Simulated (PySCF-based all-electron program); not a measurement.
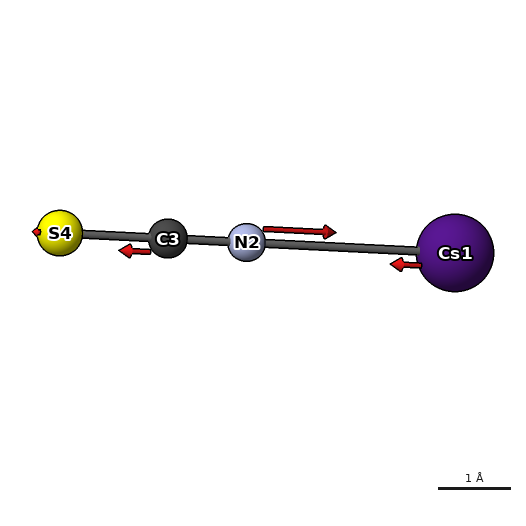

Arrows show the forces on the atoms, 0.5 Å of arrow for 1 eV/Å; forces under a tenth of the largest aren't drawn. Level of theory: PBE, all-electron, scalar-relativistic (Koelling-Harmon), large uncontracted Gaussian sets (PySCF-based all-electron program).

Q: On which atom is the force largest, and how large is it?

A: On N2: 2.20 eV/Å.

List the force components in the frame of the picture (x right, y up, z towards the viewer), in eV/Å.

| atom | Fx | Fy | Fz |
| --- | --- | --- | --- |
| Cs1 | −0.90 | 0.05 | 0.35 |
| N2 | 2.05 | −0.10 | −0.80 |
| C3 | −0.91 | 0.05 | 0.35 |
| S4 | −0.24 | 0.01 | 0.09 |
